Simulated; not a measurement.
# I(V) of Ru(0001) + 1 layer Ir(111) / 4.0 Å vacuum / Ru(0001)

What do a few layers of another metal do to the tunnel current? Case: Ru(0001) + 1 layer Ir(111) / 4.0 Å vacuum / Ru(0001).

Main program and level: unnamed code; plane-wave DFT, PBE, PAW files; density and current solved under bias between two reservoirs (Landauer), atoms on ideal sites; PAW set soft_1.

**1. Starting point**

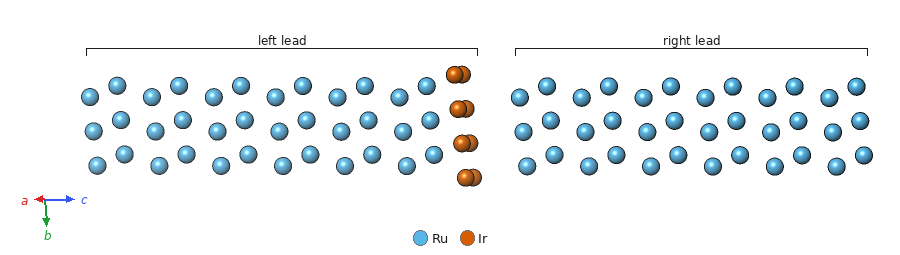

The cell as given, from the side, with the c axis across the page (ruthenium blue, iridium orange). 1×3×1 cells are drawn. Some periodic images of atoms are drawn too.

The cell holds 25 atoms: 24 Ru and 1 Ir. Cell: a = 2.706 Å, b = 2.706 Å, c = 67.287 Å, α = 90.0°, β = 90.0°, γ = 120.0°. It derives from Ru and Ir. Regions: left lead, 13 atoms (12 Ru and 1 Ir); right lead, 12 atoms (12 Ru). Vacuum lies along c.

**2. Current against voltage**

The density is solved on a 8×8 mesh with one point along the slab's normal, since vacuum closes the cell; the transmission takes a finer 24×24 mesh, because tunnelling weighs small parts of the zone. The current is taken at 300 K, and the energy step of 0.036 eV resolves that Fermi function; the density is filled with the wider smearing of 0.1 eV, which the coarser mesh needs. The outer part of each lead acts as a reservoir. Both signs of the bias are run because the two electrodes differ.

input.yaml reads:

```yaml
crystal:
  lattice:
    - [2.7058, 0.0, 0.0]
    - [-1.3529, 2.3432915376, 0.0]
    - [0.0, 0.0, 67.2871537296]
  atoms:
    - { symbol: Ru, position: [0.3333333333, 0.6666666667, 0.1040317447] }
    - { symbol: Ru, position: [0.6666666667, 0.3333333333, 0.1358498538] }
    - { symbol: Ru, position: [0.3333333333, 0.6666666667, 0.167667963] }
    - { symbol: Ru, position: [0.6666666667, 0.3333333333, 0.1994860721] }
    - { symbol: Ru, position: [0.3333333333, 0.6666666667, 0.2313041812] }
    - { symbol: Ru, position: [0.6666666667, 0.3333333333, 0.2631222903] }
    - { symbol: Ru, position: [0.3333333333, 0.6666666667, 0.2949403995] }
    - { symbol: Ru, position: [0.6666666667, 0.3333333333, 0.3267585086] }
    - { symbol: Ru, position: [0.3333333333, 0.6666666667, 0.3585766177] }
    - { symbol: Ru, position: [0.6666666667, 0.3333333333, 0.3903947268] }
    - { symbol: Ru, position: [0.3333333333, 0.6666666667, 0.422212836] }
    - { symbol: Ru, position: [0.6666666667, 0.3333333333, 0.4540309451] }
    - { symbol: Ir, position: [0.0, 0.0, 0.4865223436] }
    - { symbol: Ru, position: [0.3333333333, 0.6666666667, 0.5459690549] }
    - { symbol: Ru, position: [0.6666666667, 0.3333333333, 0.577787164] }
    - { symbol: Ru, position: [0.3333333333, 0.6666666667, 0.6096052732] }
    - { symbol: Ru, position: [0.6666666667, 0.3333333333, 0.6414233823] }
    - { symbol: Ru, position: [0.3333333333, 0.6666666667, 0.6732414914] }
    - { symbol: Ru, position: [0.6666666667, 0.3333333333, 0.7050596005] }
    - { symbol: Ru, position: [0.3333333333, 0.6666666667, 0.7368777097] }
    - { symbol: Ru, position: [0.6666666667, 0.3333333333, 0.7686958188] }
    - { symbol: Ru, position: [0.3333333333, 0.6666666667, 0.8005139279] }
    - { symbol: Ru, position: [0.6666666667, 0.3333333333, 0.832332037] }
    - { symbol: Ru, position: [0.3333333333, 0.6666666667, 0.8641501462] }
    - { symbol: Ru, position: [0.6666666667, 0.3333333333, 0.8959682553] }
kpoints:
  mp_grid: { grid: [8, 8, 1] }
hamiltonian:
  xc: pbe
  pseudopotentials: { kind: paw, paw: { folder: soft_1 } }
scf:
  occupations: { method: fermi_dirac, width: 0.1 }
  max_iter: 80
output:
  current_voltage:
    leads: [[5, 7], [18, 20]]
    bias: [0.5, -0.5, 1.0, -1.0]
    kmesh: [24, 24]
    de: 0.036
    electrode_ends: [12, 13]
  write_potential: true
  write_density: true
  volumetric_format: npy
  elf: true
```

Command:

```console
dft run input.yaml --threads 4 --pin off --max-ram 15360MiB --backend cpu --events-out ev --progress --plain --runs-dir out
```

Numbers of over 12 decimals in the logs are rounded to 6 here.

Output:

```text
Engine: dft, aarch64-unknown-linux-gnu
Pseudopotentials: kind: paw
Pseudopotential: Ru, paw, valence charge 16, recommended cutoff 420 eV (normal), soft_1/Ru.paw
Pseudopotential: Ir, paw, valence charge 17, recommended cutoff 420 eV (normal), soft_1/Ir.paw
Functional definition: PBE
  parameter kappa = 0.804
  parameter beta = 0.066725
  exchange = pbe_x(kappa = kappa, mu = beta*pi^2/3)
  correlation = pbe_c(beta = beta)
Crystal: 25 atoms, lattice volume = 426.633 Å³
Basis set: ecut = 420 eV, 8415 PW (Γ)
Bands: 241, of which v1, the nominal top of the filled ones, is band 201 counted from 1 (200 counted from 0)
Symmetry: 6 space group operations
Space group: P3m1 (ITA 156), of the structure as read, at distance tolerance 7.5e-5 Å
k-points: 10 of 64 (time reversal used)
Non-local potential: Ru, projectors of the file, l = 0: 3, l = 1: 2, l = 2: 2, l = 3: 1
Non-local potential: Ir, projectors of the file, l = 0: 3, l = 1: 2, l = 2: 2, l = 3: 1
PAW form: soft (Blöchl's): semilocal exchange-correlation on the pseudo side does not see the compensation charge
PAW one-centre angular grid: Ru, 590 points (default); XC on 64 Gauss nodes
PAW one-centre angular grid: Ir, 590 points (default); XC on 64 Gauss nodes
Initial wavefunctions: pseudopotential atomic-orbital guess
Functional: x = pbe(κ = 0.804, μ = 0.219515), c = pbe(β = 0.066725)
SCF iter   1: F=—  HF=-153038.935873 eV  |F-HF|=—  |Δ(HF+E_count)|=         —  Δρ=1.09e-1  dr2=1.20e2  ethr=3.10e-3  ⟨swp⟩=7.0  Hψ=8987  notcnv=0  defer=11
preconditioner: auto → LDOS  [metal: Δε(μ)=0.013 eV  Ē_g=5.316 eV  σ=0.100 eV  W_gap=0.03  n_scr=98 (ndim 8)  ℏωp=25.5 eV  f_vac=0.174  D(μ)=18.60/eV (n_scr^D=162)  β→1.0]
SCF iter   2: F=—  HF=-153040.550537 eV  |F-HF|=—  |Δ(HF+E_count)|=    1.61e0  Δρ=1.13e-1  dr2=1.01e2  ethr=3.10e-3  ⟨swp⟩=3.6  Hψ=6558  notcnv=0  defer=23
SCF iter   3: F=—  HF=-153023.246459 eV  |F-HF|=—  |Δ(HF+E_count)|=    1.73e1  Δρ=7.07e-3  dr2=9.62e-1  ethr=3.10e-3  ⟨swp⟩=2.6  Hψ=5503  notcnv=0  defer=30
SCF iter   4: F=—  HF=-153023.190115 eV  |F-HF|=—  |Δ(HF+E_count)|=   5.63e-2  Δρ=2.12e-3  dr2=4.67e-2  ethr=2.40e-4  ⟨swp⟩=2.0  Hψ=3761  notcnv=0  defer=30
SCF iter   5: F=—  HF=-153023.185844 eV  |F-HF|=—  |Δ(HF+E_count)|=   4.27e-3  Δρ=8.51e-4  dr2=7.94e-3  ethr=1.16e-5  ⟨swp⟩=2.9  Hψ=4288  notcnv=0  defer=30
SCF iter   6: F=—  HF=-153023.185157 eV  |F-HF|=—  |Δ(HF+E_count)|=   6.87e-4  Δρ=3.50e-4  dr2=9.95e-4  ethr=1.98e-6  ⟨swp⟩=2.6  Hψ=3979  notcnv=0  defer=30
SCF iter   7: F=—  HF=-153023.185365 eV  |F-HF|=—  |Δ(HF+E_count)|=   2.08e-4  Δρ=1.30e-4  dr2=3.67e-4  ethr=2.48e-7  ⟨swp⟩=2.2  Hψ=3657  notcnv=0  defer=30
SCF iter   8: F=—  HF=-153023.185397 eV  |F-HF|=—  |Δ(HF+E_count)|=   3.22e-5  Δρ=7.79e-5  dr2=8.87e-5  ethr=9.15e-8  ⟨swp⟩=2.3  Hψ=3497  notcnv=0  defer=30
SCF iter   9: F=—  HF=-153023.185803 eV  |F-HF|=—  |Δ(HF+E_count)|=   4.06e-4  Δρ=2.21e-5  dr2=3.17e-6  ethr=2.21e-8  ⟨swp⟩=3.0  Hψ=4279  notcnv=0  defer=30
SCF iter  10: F=—  HF=-153023.185804 eV  |F-HF|=—  |Δ(HF+E_count)|=   8.58e-7  Δρ=1.05e-5  dr2=8.99e-7  ethr=7.90e-10  ⟨swp⟩=2.9  Hψ=4216  notcnv=0  defer=30
SCF iter  11: F=—  HF=-153023.185805 eV  |F-HF|=—  |Δ(HF+E_count)|=   3.23e-7  Δρ=6.02e-6  dr2=4.25e-7  ethr=2.24e-10  ⟨swp⟩=2.7  Hψ=3563  notcnv=0  defer=30
SCF iter  12: F=-153023.185805 eV  HF=-153023.185805 eV  |F-HF|=4.23e-8  |Δ(HF+E_count)|=   5.70e-8  Δρ=1.79e-6  dr2=5.78e-8  ethr=2.49e-11  ⟨swp⟩=7.1  Hψ=8267  notcnv=0
SCF 1 converged in 12 iterations: F = -153023.185805 eV  dr2 = 5.78e-8
[...]
bias +0 V, iteration  1: dr2 2.64e-1 eV, mean Fermi level 17.6341 eV
bias +0 V, iteration  2: dr2 9.23e-3 eV, mean Fermi level 17.6362 eV
bias +0 V, iteration  3: dr2 1.93e-3 eV, mean Fermi level 17.6365 eV
bias +0 V, iteration  4: dr2 2.50e-4 eV, mean Fermi level 17.6371 eV
bias +0 V, iteration  5: dr2 1.06e-5 eV, mean Fermi level 17.6374 eV
bias +0 V, iteration  6: dr2 9.07e-7 eV, mean Fermi level 17.6374 eV
bias +0 V, iteration  7: dr2 9.07e-8 eV, mean Fermi level 17.6374 eV
bias +0.5 V, iteration  1: dr2 5.38e2 eV, mean Fermi level 17.6600 eV
bias +0.5 V, iteration  2: dr2 1.11e2 eV, mean Fermi level 17.6439 eV
bias +0.5 V, iteration  3: dr2 8.78e-1 eV, mean Fermi level 17.6333 eV
bias +0.5 V, iteration  4: dr2 1.44e-2 eV, mean Fermi level 17.6330 eV
bias +0.5 V, iteration  5: dr2 2.51e-3 eV, mean Fermi level 17.6333 eV
bias +0.5 V, iteration  6: dr2 3.78e-4 eV, mean Fermi level 17.6332 eV
bias +0.5 V, iteration  7: dr2 3.18e-5 eV, mean Fermi level 17.6331 eV
[...]
bias -1 V, iteration  6: dr2 1.04e-4 eV, mean Fermi level 17.6678 eV
bias -1 V, iteration  7: dr2 2.42e-5 eV, mean Fermi level 17.6679 eV
bias -1 V, iteration  8: dr2 1.89e-6 eV, mean Fermi level 17.6679 eV
bias -1 V, iteration  9: dr2 2.73e-7 eV, mean Fermi level 17.6679 eV
bias -1 V, iteration 10: dr2 3.84e-8 eV, mean Fermi level 17.6679 eV
transmission: 304 of 2928 steps passed
transmission: 592 of 2928 steps passed
[...]
transmission: 2928 of 2928 steps passed
WARN: The output density's exchange-correlation potential varies sharply where the density is thin. Do not read a vacuum level from v_tot or v_xc, or from such a field of the output density. On a cell that repeats whose density bears no net charge and no dipole along the vacuum's axis use v_es (v_loc + v_h of the components); under efield.dipole_correction with no amplitude use v_es + v_field, which holds any externa [...]
SCF converged after 12 iterations
Free energy (F): -153023.185805 eV
Harris-Foulkes:  -153023.185805 eV  (|F-HF|=4.23e-8)
Internal energy: -153022.462928 eV  (E = F + TS)
E sigma→0 (E₀):  -153022.824366 eV
Entropy (-TS):   -0.722877 eV (-28.915 meV/atom)
Fermi energy:    17.628091 eV
--- Per-component energies (eV) ---
  E_band       = -3713.923244
  E_kinetic    = 11575.067257
  E_local      = -734546.929565  (includes V_loc(G=0)·N_el)
  E_nonlocal   = 10094.960593
  E_hartree    = 360859.642821
  E_xc         = -4305.567886
  E_vxc        = -5409.794181  (∫ρ·V_xc dr)
  E_paw        = -93301.982662  (= ΣΔE_a)
  E_vpaw       = -7146.474897  (= ΣTr[D̂ρ^β])
  E_aug_tail   = 0.015360  (compensation charges beyond the density's cutoff)
  E_ewald      = 296602.331155
  E_smearing   = -0.722877  (= −TS)
  E_closure    = -0.000000  (closes the sum)
  Σ components = -153023.185805   (vs F -153023.185805, Δ=0.00e0)
--- Band table (eV; the first three rows and the last of 10) ---
  k-point 0: bands = [... 197 lower, 16.6196, 16.6196, 16.6267, 16.6267, 16.7899, 16.9397, 16.9397, 16.9618, ... 36 higher]
  k-point 1: bands = [... 197 lower, 16.2110, 16.2166, 16.2616, 16.2897, 16.4661, 16.5186, 16.6320, 16.6347, ... 36 higher]
  k-point 2: bands = [... 197 lower, 16.8555, 16.9114, 16.9358, 17.0116, 17.0190, 17.0708, 17.1453, 17.1769, ... 36 higher]
  k-point 9: bands = [... 197 lower, 18.2799, 18.2996, 18.3036, 18.5468, 18.5492, 18.5730, 18.5842, 18.6163, ... 36 higher]
--- Current–voltage curve ---
  leads      : [5, 7] from 7.00 to 30.55 and [18, 20] from 36.74 to 60.29 Å, reservoirs outside 21.99 and 45.30
  electrodes : end at 32.74 and 36.74 Å
  density    : 445 bands, filled at a thermal energy of 1.000e-1 eV; current at 300 K
  bias (V)   current (A)   every other point   every other energy   edges, levels   drop (V)   electrons moved   misfit (meV)   iterations
        +0      0.0000e0            0.0000e0             0.0000e0        0.0000e0     +0.000            0.00e0           65.9   7
      +0.5     9.3378e-6           9.0323e-6            9.3220e-6       9.3311e-8     +0.374           3.83e-3           44.9   11
      -0.5    -9.1640e-6          -8.8272e-6           -9.1614e-6       7.5424e-9     -0.405          -5.89e-3           69.8   9
        +1     1.5804e-5           1.5904e-5            1.5826e-5       1.5996e-7     +0.805           1.02e-2           57.4   10
        -1    -1.6452e-5          -1.5443e-5           -1.6451e-5       7.7489e-8     -0.754          -6.36e-3          108.1   10
  At 0 V the conductance is 1.9388e-5 S, 3.0578e14 S/m².
```

Wall time 29 min (4 threads of Arm Neoverse V1, shared host); peak memory 5 GiB.

The column dr2 measures how far the density is from self-consistency, as an energy; F and HF (Harris–Foulkes) agree once it is small.

Numbers from this step:

```yaml
free_energy: -153023.1858 eV
energy_at_zero_smearing: -153022.8244 eV
fermi_energy: 17.63 eV
conductance_at_0_v: 3.06e14 S/m²
conductance_at_0_v_per_cell: 0.2502 G₀
current_at_0p5_v: 9.34e-6 A
voltage_drop_at_0p5_v: 0.3744 V
current_at_minus_0p5_v: -9.16e-6 A
voltage_drop_at_minus_0p5_v: -0.4049 V
current_at_1_v: 1.58e-5 A
voltage_drop_at_1_v: 0.8052 V
current_at_minus_1_v: -1.65e-5 A
voltage_drop_at_minus_1_v: -0.7537 V
cell_area: 6.340 Å²
i_v_at_the_lowest_positive_bias_per_cell: 0.2410 G₀
```

Cell area 6.340 Å². The current through one cell, I by bias:

```
bias (V)  current through one cell, I (μA)
  -1.000                             -16.5
  -0.500                             -9.16
   0.000                                 0
   0.500                              9.34
   1.000                              15.8
```

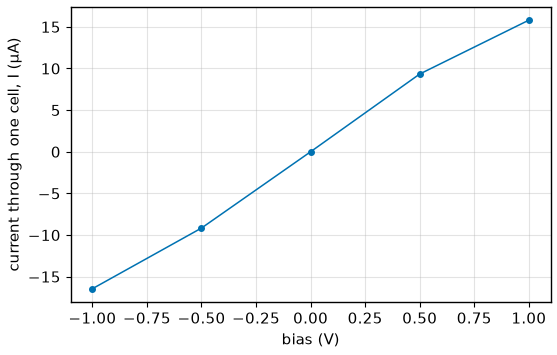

Current through one cell, I, plotted against bias.

Curves for up to five of the biases; the window between the two Fermi levels is ±V/2. The transmission per spin, zone mean by energy, zero at the mean Fermi level; read off at these points:

| energy (eV) | 0 V | 0.5 V | -0.5 V | 1 V | -1 V |
| --- | --- | --- | --- | --- | --- |
| -0.60 | - | - | - | 0.164 | 0.185 |
| -0.40 | - | 0.193 | 0.208 | 0.197 | 0.196 |
| -0.25 | 0.247 | 0.253 | 0.237 | 0.185 | 0.222 |
| -0.20 | 0.236 | 0.245 | 0.252 | 0.199 | 0.232 |
| -0.14 | 0.225 | 0.224 | 0.263 | 0.195 | 0.209 |
| 0.00 | 0.263 | 0.223 | 0.239 | 0.212 | 0.248 |
| 0.07 | 0.293 | 0.230 | 0.204 | 0.257 | 0.235 |
| 0.20 | 0.257 | 0.272 | 0.234 | 0.208 | 0.195 |
| 0.32 | - | 0.256 | 0.262 | 0.167 | 0.186 |
| 0.40 | - | 0.251 | 0.231 | 0.245 | 0.244 |
| 0.43 | - | 0.246 | 0.205 | 0.247 | 0.254 |
| 0.60 | - | - | - | 0.218 | 0.183 |

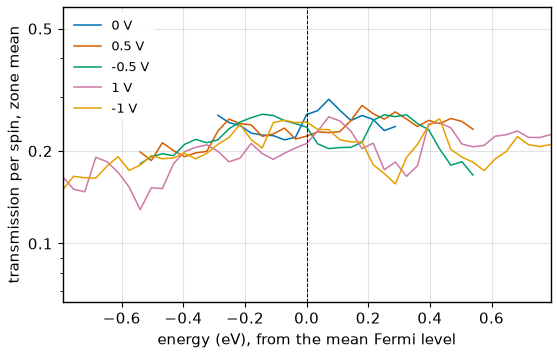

Transmission per spin, zone mean, plotted against energy.

The open channels of the leads at 0 V, zone mean by energy, zero at the Fermi level:

```csv
energy (eV),channels left,channels right
-0.288,1.47,1.49
-0.252,1.47,1.47
-0.216,1.45,1.41
-0.180,1.41,1.37
-0.144,1.37,1.37
-0.108,1.38,1.38
-0.072,1.38,1.36
-0.036,1.41,1.41
0.000,1.46,1.50
0.036,1.48,1.48
0.072,1.46,1.44
0.108,1.44,1.45
0.144,1.35,1.35
0.180,1.30,1.30
0.216,1.33,1.32
0.252,1.31,1.31
0.288,1.26,1.24
```

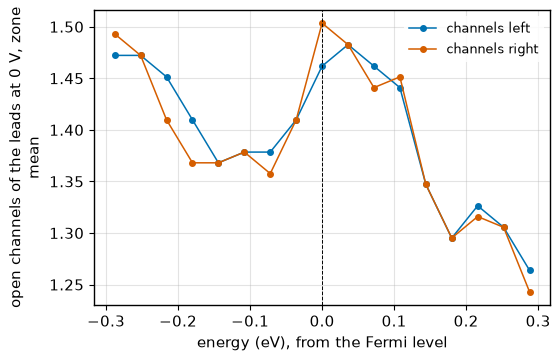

Open channels of the leads at 0 V, zone mean against energy.

The Hartree potential energy less that at 0 V, planar mean (0.5 V) oscillates, so the rows of the table below give means over windows of 5 Å about each position, cut where the curve ends. Its maxima inside the range that stand out by 2 % of the span (Å: eV): 6.0: 0.248, 30.6: 0.168, 38.2: -0.133. Its minima: 29.7: 0.142, 36.9: -0.203, 61.3: -0.257.

The Hartree potential energy less that at 0 V, planar mean by z; means over each step:

```csv
z (Å),0.5 V (eV),-0.5 V (eV),1 V (eV),-1 V (eV)
0,0.0542,-0.0549,0.112,-0.0906
5,0.209,-0.207,0.420,-0.396
10,0.243,-0.240,0.489,-0.465
15,0.225,-0.225,0.460,-0.437
20,0.193,-0.208,0.409,-0.400
25,0.161,-0.194,0.356,-0.370
30,0.149,-0.179,0.314,-0.321
35,-0.0109,0.0351,-0.0494,0.0173
40,-0.155,0.195,-0.352,0.303
45,-0.200,0.203,-0.421,0.369
50,-0.224,0.225,-0.459,0.456
55,-0.247,0.250,-0.494,0.514
60,-0.253,0.256,-0.502,0.526
65,-0.125,0.125,-0.244,0.268
```

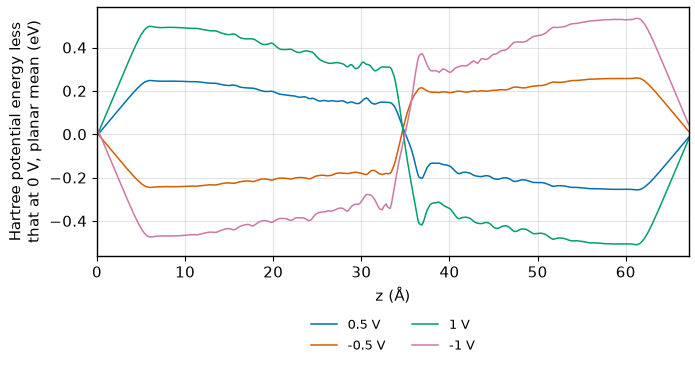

Hartree potential energy less that at 0 V, planar mean, plotted against z.

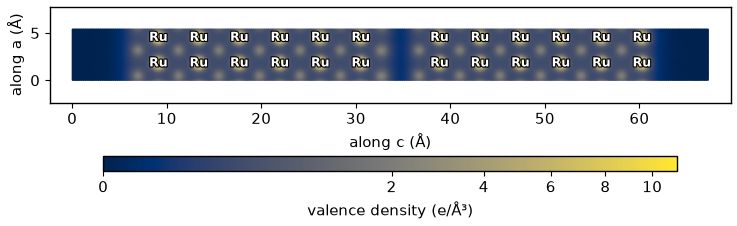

Valence density in the ca plane at fractional y = 0.333, with atoms of Ru within 0.2 Å of it. It is the smooth field of the valence electrons, not physical close to the nuclei. The colour scale is stretched toward low values.

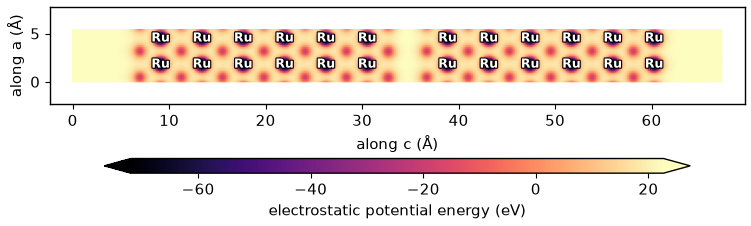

Electrostatic potential energy in the ca plane at fractional y = 0.333, with atoms of Ru within 0.2 Å of it. With pseudopotentials it is smooth inside the atoms' cores, unlike the true potential.

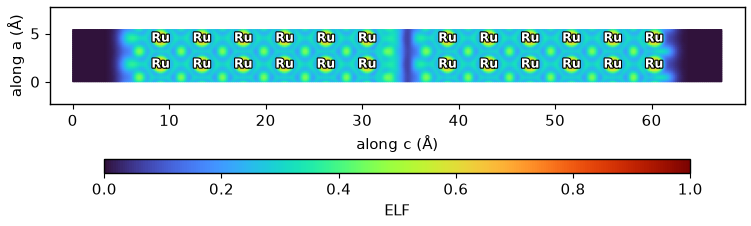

ELF in the ca plane at fractional y = 0.333, with atoms of Ru within 0.2 Å of it. It is the smooth field of the valence electrons, not physical close to the nuclei.

The biased cycles converged, and the potential of a lead differs from one period to the next by at most 108 meV, more than the few hundredths of an eV wanted.

By hand: at 1 V the transmission averages 0.206 per spin between −V/2 and V/2, so I ≈ G0 T V = 7.748×10⁻⁵ S × 0.206 × 1 V = 1.6e-5 A, against 1.6e-5 A from the program's sum.

**3. Slope of the curve**

This step: plane-wave DFT, PBE, PAW files; density and current solved under bias between two reservoirs (Landauer), differences of the sweep; PAW set soft_1.

The dI/dV by differences by bias:

```
bias (V)  dI/dV by differences (G0 a cell)
  -0.750                             0.188
  -0.250                             0.237
   0.250                             0.241
   0.750                             0.167
```

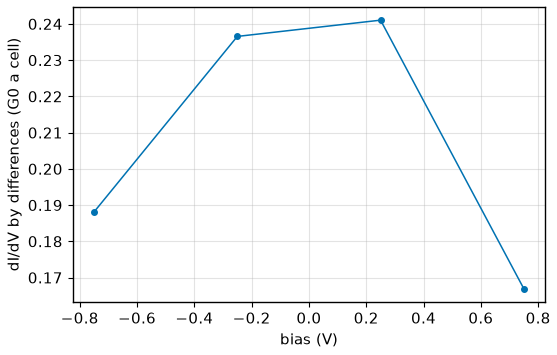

dI/dV by differences, plotted against bias.

Rectification, by row:

| \|V\| (V) | I(+V) / \|I(-V)\| |
| --- | --- |
| 0.5 | 1.019 |
| 1 | 0.9607 |

**4. Results**

| Item | Value |
| --- | --- |
| conductance at 0 V | 3.1e14 S/m² |
| current density at -1 V | -2.59e14 A/m² |
| current density at -0.5 V | -1.45e14 A/m² |
| current density at 0.5 V | 1.47e14 A/m² |
| current density at 1 V | 2.49e14 A/m² |
| voltage drop at 1 V | 0.805 V |

The junction passes 2.5e14 A/m² at 1 V and has a conductance of 3.1e14 S/m² at 0 V. With 0.25 G0 per surface cell the junction lies between tunnelling and contact. 80.5 % of the bias falls between the cuts in the two leads at 1 V, the rest at the reservoirs. From 0.5 to 1 V in size, I/V changes by a factor of 0.85 on the positive branch (sublinear) and 0.90 on the negative one (near linear). At ±1 V the two directions differ by 4.1 % (3.0 % on the half mesh), too little to show a rectification. The leads' potential fails to repeat by up to 108 meV, more than the few hundredths of an eV wanted. On every other k-point the current differs by up to 6.1 % (at -1 V), a sign, though no proof, that the mesh serves. Spin-orbit coupling is left out, which matters for Ir. Ir(111) is compressed by 0.33 % in plane to fit Ru(0001).

[Logs are printed without paths, hosts, clocks, repeated set-up lines and the standing remarks that a program may print on its own settings, such as how far it seeks lower states.]

[Hosts, paths, dates, database ids (printed as entryN), source tags and the programs' standing remarks are cut or masked in the printed files.]
